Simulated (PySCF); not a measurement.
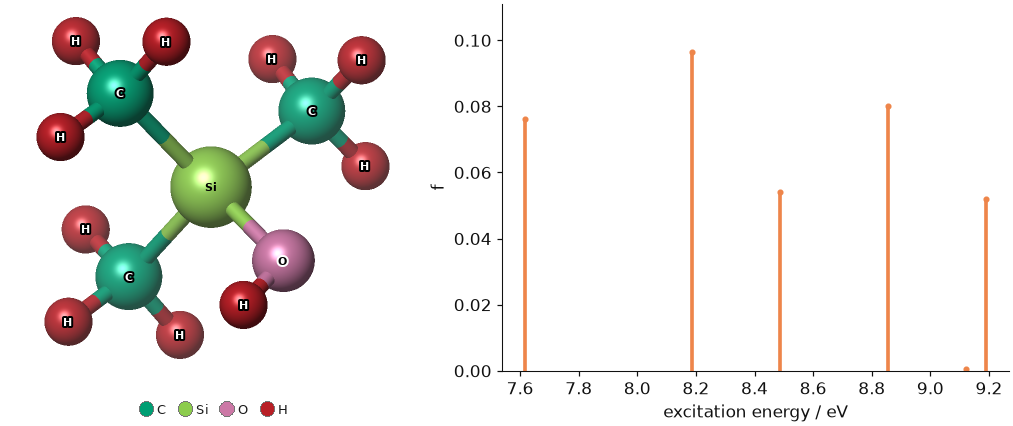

Computed absorption of C₃H₁₀OSi, SMILES C[Si](C)(C)O. Vertical TDDFT excitations, ωB97X-D/def2-SVPD (IEF-PCM chloroform) with PySCF, at a PBE0-D3(BJ)/def2-SVP geometry (no frequency check). The lowest 6 singlet states are shown.

> Does any vertical transition fall in the visible?

No singlet lies below 3.1 eV (beyond 400 nm), so at this level no vertical transition falls in the visible.

> Where is the lowest singlet, and is it bright?

S1 lies at 7.62 eV (163 nm) with f = 0.076, mainly HOMO → LUMO (85 %); it is bright.

> Which of the computed transitions is the brightest, and what character does the calculation give it?

S2 at 8.19 eV (151 nm), f = 0.096, mainly HOMO−1 → LUMO (90 %).

Note: core orbitals are frozen in the response.

The TDDFT wB97X-D/def2-SVPD run behind this (15 atoms in its input) took 39 s of wall time on one thread (processor not recorded).
